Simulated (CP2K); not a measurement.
**B3LYP/6-31G(d) (spherical functions) run of BHOF2 (difluorohydroxyborane)**

Aim: the vertical singlet–triplet gap of BHOF2 (difluorohydroxyborane) at B3LYP/6-31G* (spherical functions), from 2 runs. 

The calculation is run with CP2K 2026.2.

5 further runs of the same task are left out: 1 that didn't finish, 4 set aside as unsound or not needed.

**1. The structure to begin with**

BHOF2 has 5 atoms, charge 0, and is taken as a singlet. As SMILES, `OB(F)F`. The coordinates come from a PBE0-D4/def2-TZVP relaxation.

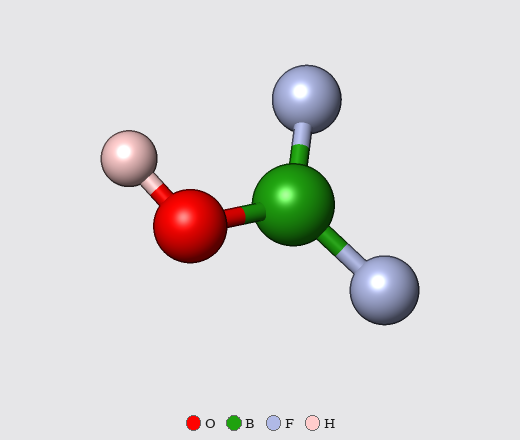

Viewed from a chosen angle; oxygen red, boron green, fluorine light blue, hydrogen pink.

**2. A single-point energy at B3LYP/6-31G(d) (spherical functions)**

The input, run.inp:

```
&global
   project_name run
   run_type ENERGY
   print_level MEDIUM
&end
&force_eval
   method QS
   &dft
      basis_set_file_name ./6_31gs.basis
      potential_file_name POTENTIAL
      charge 0
      multiplicity 1
      &qs
         method GAPW
         eps_default 1.0E-10
      &end
      &mgrid
         cutoff 280
         rel_cutoff 50
         ngrids 4
      &end
      &poisson
         periodic NONE
         poisson_solver MULTIPOLE
      &end
      &scf
         scf_guess ATOMIC
         eps_scf 1.0E-07
         max_scf 150
         added_mos 5
         &diagonalization
            algorithm STANDARD
         &end
         &mixing
            method DIRECT_P_MIXING
            alpha 0.4
         &end
      &end
      &xc
         &xc_functional
            &hyb_gga_xc_b3lyp
            &end
         &end
         ! exact exchange
         &hf
            fraction 0.2
            &screening
               eps_schwarz 1.0E-10
               screen_on_initial_p F
            &end
            &interaction_potential
               potential_type COULOMB
            &end
            &memory
               max_memory 1050
            &end
         &end
      &end
      &print
         &moments
            periodic F
            reference COM
            max_moment 1
         &end
         &mo ON
            energies T
            occupation_numbers T
            ndigits 6
            &each
               qs_scf 0
            &end
            add_last NUMERIC
         &end
         &lowdin ON
         &end
         &hirshfeld OFF
         &end
      &end
   &end
   &subsys
      &cell
         abc [angstrom] 8.2 9.4 8.9
         periodic NONE
      &end
      &coord
         O      0.038630     1.000750     0.174310
         B      0.105760    -0.342460     0.137210
         F      0.731030    -0.986880     1.100700
         F     -0.439530    -1.051930    -0.843330
         H     -0.435890     1.380520    -0.568880
      &end
      &topology
         &center_coordinates
         &end
      &end
      &kind O
         basis_set 6-31Gs
         potential ALL
         lebedev_grid 194
         radial_grid 100
      &end
      &kind B
         basis_set 6-31Gs
         potential ALL
         lebedev_grid 194
         radial_grid 100
      &end
      &kind F
         basis_set 6-31Gs
         potential ALL
         lebedev_grid 194
         radial_grid 100
      &end
      &kind H
         basis_set 6-31Gs
         potential ALL
         lebedev_grid 194
         radial_grid 100
      &end
   &end
&end
```

Command:

```sh
OMP_NUM_THREADS=1 cp2k.psmp run.inp > run.out
```

What it wrote:

```text
CP2K| version string:                                       CP2K version 2026.2
[...]
 GLOBAL| Method name                                                        CP2K
[...]
 GLOBAL| Run type                                                         ENERGY
[...]
 DFT| Spin restricted Kohn-Sham (RKS) calculation                            RKS
 DFT| Multiplicity                                                             1
[...]
 DFT| Charge                                                                   0
[...]
 FUNCTIONAL| HYB_GGA_XC_B3LYP:
[...]
 QS| Method:                                                                GAPW
[...]
 QS| Density cutoff [a.u.]:                                                140.0
[...]
 QS| Relative density cutoff [a.u.]:                                        25.0
[...]
                             - Atoms:                                          5
[...]
                             - Spherical basis functions:                     58
[...]
 Number of electrons:                                                         32
[...]
     1 P_Mix/Diag. 0.40E+00    2.1     0.88321976      -300.9907977872 -3.01E+02
[...]
    14 DIIS/Diag.  0.24E-06    0.7     0.00000008      -300.5254606156  1.14E-13
  *** SCF run converged in    14 steps ***
[...]
  Overlap energy of the core charge distribution:               0.00001552375915
  Self energy of the core charge distribution:               -299.69971136514124
  Core Hamiltonian energy:                                    -21.35287813922153
  Hartree energy:                                              67.91946245731083
  Exchange-correlation energy:                                -10.00652565012610
  Hartree-Fock Exchange energy:                                -6.55452312153548
[...]
                     Mulliken Population Analysis
 #  Atom  Element  Kind  Atomic population                           Net charge
       1     O        1          8.554523                             -0.554523
       2     B        2          4.347480                              0.652520
       3     F        3          9.252588                             -0.252588
       4     F        3          9.271829                             -0.271829
       5     H        4          0.573581                              0.426419
 # Total charge                             32.000000                 -0.000000
[...]
  Dipole moment [Debye]
    X= -0.8948854E+00 Y=  0.1199726E+01 Z= -0.1344182E+01  Total=      2.0117124
 ENERGY| Total FORCE_EVAL ( QS ) energy [hartree]           -300.525460615613611
[...]
```

Run time: 12 s. Hardware: 1 thread of Arm Neoverse V2, shared host; peak memory 0.44 GiB.

**3. The triplet, same level**

The input, calc.inp:

```
&global
 project_name calc
 run_type ENERGY
 print_level MEDIUM
&end

&force_eval
 method Quickstep
 &dft
  basis_set_file_name ./6_31gs.basis
  potential_file_name POTENTIAL
  charge 0
  multiplicity 3
  spin_polarized T
  ! Quickstep
  &qs
   method GAPW
   eps_default 1.0E-10
  &end
  ! plane-wave cutoff in Ry
  &mgrid
   cutoff 280
   rel_cutoff 50
   ngrids 4
  &end
  &poisson
   periodic NONE
   poisson_solver MULTIPOLE
  &end
  ! self-consistent field
  &scf
   scf_guess ATOMIC
   eps_scf 1.0E-06
   max_scf 30
   &ot ON
    minimizer CG
    preconditioner FULL_ALL
   &end
   &outer_scf
    eps_scf 1.0E-06
    max_scf 5
   &end
  &end
  ! functional
  &xc
   &xc_functional
    &hyb_gga_xc_b3lyp
    &end
   &end
   ! exact exchange
   &hf
    fraction 0.2
    &screening
     eps_schwarz 1.0E-10
     screen_on_initial_p F
    &end
    &interaction_potential
     potential_type COULOMB
    &end
    &memory
     max_memory 1050
    &end
   &end
  &end
  ! extra output
  &print
   &moments
    periodic F
    reference COM
    max_moment 1
   &end
   &mo_cubes
    nlumo 5
    nhomo -1
    write_cube F
   &end
   &lowdin ON
   &end
   &hirshfeld OFF
   &end
   &mo_molden ON
    ndigits 8
    nlumo 5
   &end
  &end
 &end
 &subsys
  &cell
   abc [angstrom] 8.2 9.4 8.9
   periodic NONE
  &end
  &coord
   O      3.992880     5.536455     4.495625
   B      4.060010     4.193245     4.458525
   F      4.685280     3.548825     5.422015
   F      3.514720     3.483775     3.477985
   H      3.518360     5.916225     3.752435
  &end
  &kind O
   basis_set 6-31Gs
   potential ALL
   lebedev_grid 194
   radial_grid 100
  &end
  &kind B
   basis_set 6-31Gs
   potential ALL
   lebedev_grid 194
   radial_grid 100
  &end
  &kind F
   basis_set 6-31Gs
   potential ALL
   lebedev_grid 194
   radial_grid 100
  &end
  &kind H
   basis_set 6-31Gs
   potential ALL
   lebedev_grid 194
   radial_grid 100
  &end
 &end
&end
```

Command:

```sh
OMP_NUM_THREADS=1 cp2k.psmp -i calc.inp > calc.out 2>&1
```

What it wrote:

```text
CP2K| version string:                                       CP2K version 2026.2
[...]
 GLOBAL| Method name                                                        CP2K
[...]
 GLOBAL| Run type                                                         ENERGY
[...]
 DFT| Spin unrestricted (spin-polarized) Kohn-Sham calculation               UKS
 DFT| Multiplicity                                                             3
[...]
 DFT| Charge                                                                   0
[...]
 FUNCTIONAL| HYB_GGA_XC_B3LYP:
[...]
 QS| Method:                                                                GAPW
[...]
 QS| Density cutoff [a.u.]:                                                140.0
[...]
 QS| Relative density cutoff [a.u.]:                                        25.0
[...]
                             - Atoms:                                          5
[...]
                             - Spherical basis functions:                     58
[...]
 Number of electrons:                                                         17
[...]
     1 OT CG       0.15E+00    2.6     0.18526448      -288.7868810571 -2.89E+02
[...]
    16 OT CG       0.24E+00    1.2     0.00000072      -300.1763157088 -4.59E-10
  *** SCF run converged in    16 steps ***
[...]
  Overlap energy of the core charge distribution:               0.00001552375915
  Self energy of the core charge distribution:               -299.69971136514124
  Core Hamiltonian energy:                                    -21.20163815823018
  Hartree energy:                                              68.02990633690658
  Exchange-correlation energy:                                 -9.94655340347051
  Hartree-Fock Exchange energy:                                -6.53367001544651
[...]
                     Mulliken Population Analysis
 #  Atom  Element  Kind  Atomic population (alpha,beta) Net charge  Spin moment
       1     O        1         4.417485     3.571700     0.010815     0.845785
       2     B        2         2.507685     2.086218     0.406098     0.421467
       3     F        3         4.647523     4.557346    -0.204868     0.090177
       4     F        3         4.648099     4.565917    -0.214016     0.082182
       5     H        4         0.779209     0.218820     0.001971     0.560389
 # Total charge and spin       17.000000    15.000000     0.000000     2.000000
[...]
  Dipole moment [Debye]
    X= -0.6370642E+00 Y=  0.9204025E+00 Z=  0.7691907E+00  Total=      1.3581774
[...]
 HOMO - LUMO gap [eV] :    2.594883
 ENERGY| Total FORCE_EVAL ( QS ) energy [hartree]           -300.176315708789559
[...]
```

Run time: 95 s. Hardware: 1 thread of Arm Neoverse V2, shared host; peak memory 0.53 GiB.

**4. Summary of results**

Level: B3LYP/6-31G* (spherical functions).

```
                                        quantity          value
                           singlet: total energy  -300.52546 Eh
                          singlet: dipole moment         2.01 D
                            singlet: HOMO energy       -9.87 eV
                            singlet: LUMO energy        1.62 eV
                          singlet: HOMO–LUMO gap       11.49 eV
                           triplet: total energy  -300.17632 Eh
                          triplet: dipole moment         1.36 D
     triplet: HOMO energy (highest over α and β)       -1.18 eV
                                   triplet: ⟨S²⟩          2.003
vertical energy of the triplet above the singlet       9.501 eV
```

In words: At this shape the triplet lies 9.50 eV (917 kJ/mol) above the singlet.
